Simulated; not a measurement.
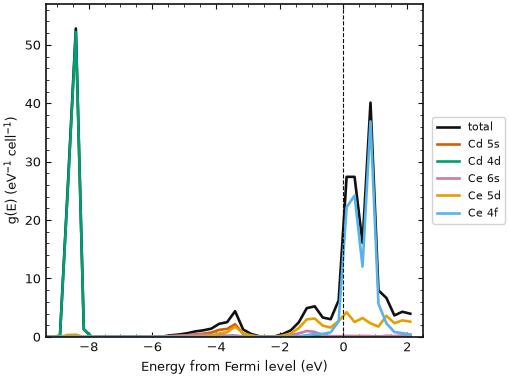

Density of states of CeCd, space group P1, 4 atoms in the cell. Level of theory: DFT with PBE, PAW plane waves, spin-polarised, 4×5×4 k mesh, 420 eV cutoff. Energies are counted from the Fermi level. The partial curves are projected on Löwdin-orthogonalised atomic shells.

It is a metal. The density of states at the Fermi level isn't well fixed here: it changes fast, and within 0.3 eV it runs from 4.3 to 27 per eV and cell. Over the range shown, the centre of the Cd 4d weight lies 8.4 eV below the Fermi level, and the shell is essentially full. The tallest peak in the window is at −8.4 eV; by projected weight it is Cd 4d almost alone.

This magnetic state lies 11 meV an atom above the lowest one found.

Time and hardware: the run behind this (4 atoms in its input) took 1.8 min of wall time on 2 threads (processor not recorded). The program was a development build.
